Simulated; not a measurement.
# TaSb2: one candidate structure

Where does TaSb2 go from the start given, 3R molybdenite type (R3m, No. 160)?

Program: an electronic-structure code. Level of theory: DFT PBE, scalar-relativistic, plane waves, PAW. These are calculated values, not measurements.

## Step 1: The starting structure

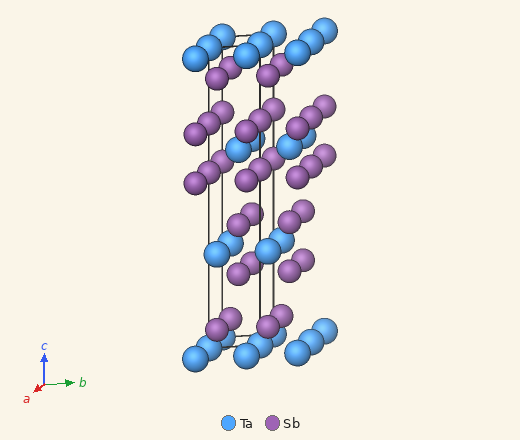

The starting structure, seen slightly off an axis (tantalum blue, antimony purple). 2×2×1 cells are drawn. Atoms on the faces are drawn again on the opposite ones. The cell drawn here is the conventional one.

Coordinates:

```cif
data_structure
_symmetry_space_group_name_H-M 'P 1'
_symmetry_Int_Tables_number 1
_cell_length_a 6.8775
_cell_length_b 6.8775
_cell_length_c 6.8775
_cell_angle_alpha 28.660
_cell_angle_beta 28.660
_cell_angle_gamma 28.660
_cell_volume 66.15
loop_
_atom_site_label
_atom_site_type_symbol
_atom_site_fract_x
_atom_site_fract_y
_atom_site_fract_z
_atom_site_occupancy
Ta1 Ta 0.00000 0.00000 0.00000 1
Sb1 Sb 0.74840 0.74840 0.74840 1
Sb2 Sb 0.58490 0.58490 0.58490 1
```

## Step 2: A first look at the start

The input, input.yaml:

```yaml
crystal:
  lattice:
    - [1.7021873339, 0.9827583154, 6.5906117077]
    - [-1.7021873339, 0.9827583154, 6.5906117077]
    - [0.0, -1.9655166308, 6.5906117077]
  atoms:
    - { symbol: Ta, position: [0.0, 0.0, 0.0] }
    - { symbol: Sb, position: [0.7484, 0.7484, 0.7484] }
    - { symbol: Sb, position: [0.5849, 0.5849, 0.5849] }
basis:
  ecutwfc: 420
kpoints:
  mp_grid: { grid: [6, 6, 6] }
hamiltonian:
  xc: pbe
scf:
  occupations: { method: gaussian, width: 0.1 }
  lower_state_search: "off"
output:
  forces: true
  stress: true
  eigenvalues: true
```

On the command line:

```sh
$ dft run input.yaml --threads 1 --pin off --max-ram 2560MiB --backend cpu --events-out ev --progress --plain --runs-dir out
```

The log of the run (excerpt; [...] marks lines left out):

```text
Warning: RAYON_NUM_THREADS=1 ignored (pool sized by the plan → 1); use --threads N
[...]
Pseudopotentials: kind: paw
Pseudopotential: Ta, paw, valence charge 13, recommended cutoff 420 eV (normal), Ta.paw
Pseudopotential: Sb, paw, valence charge 15, recommended cutoff 420 eV (normal), Sb.paw
Functional definition: PBE
[...]
Crystal: 3 atoms, lattice volume = 66.150 Å³
Basis set: ecut = 420 eV, 1295 PW (Γ), FFT grids on a1−a3, a2−a3, a3, exchange–correlation on 48×48×96 points (8 copies of the dense FFT grid, shifted against one another)
Bands: 26, of which v1, the nominal top of the filled ones, is band 22 counted from 1 (21 counted from 0)
Symmetry: 6 space group operations
[...]
SCF iter   7: F=-22897.968850 eV  HF=-22897.968850 eV  |F-HF|=9.52e-9  |Δ(HF+E_count)|=   1.35e-8  Δρ=7.26e-6  dr2=5.00e-8  ethr=2.33e-10  ⟨swp⟩=6.0  Hψ=3555  notcnv=0
[...]
SCF converged after 7 iterations
Free energy (F): -22897.968850 eV
[...]
E sigma→0 (E₀):  -22897.955624 eV
Entropy (-TS):   -0.026451 eV (-8.817 meV/atom)
Fermi energy:    14.431425 eV
[...]
--- Forces (eV/Å), atoms counted from 1 ---
  atom   1  Ta     0.00000000    -0.00000000     0.20034155
  atom   2  Sb     0.00000000    -0.00000000     6.27310231
  atom   3  Sb    -0.00000000    -0.00000000    -6.47330818
[...]
--- Stress (GPa, compression-positive) ---
       32.560869       0.000000       0.000000
        0.000000      32.560869       0.000000
       -0.000000       0.000000      46.526211
  P = ⅓ Tr σ = 37.2160 GPa (372.160 kbar)
--- Band table (eV; the first three rows and the last of 32) ---
[... band rows left out ...]
[...]
```

Wall time 4.5 s (1 thread of Arm Neoverse V1, shared host); peak memory 0.32 GiB.

The probe gives pressure 37.2 GPa, largest force 6.47 eV/Å, gap on this mesh none (metal). Stress or forces are large, so a loose relaxation on a coarse mesh comes first.

[end of part 1 of 3]
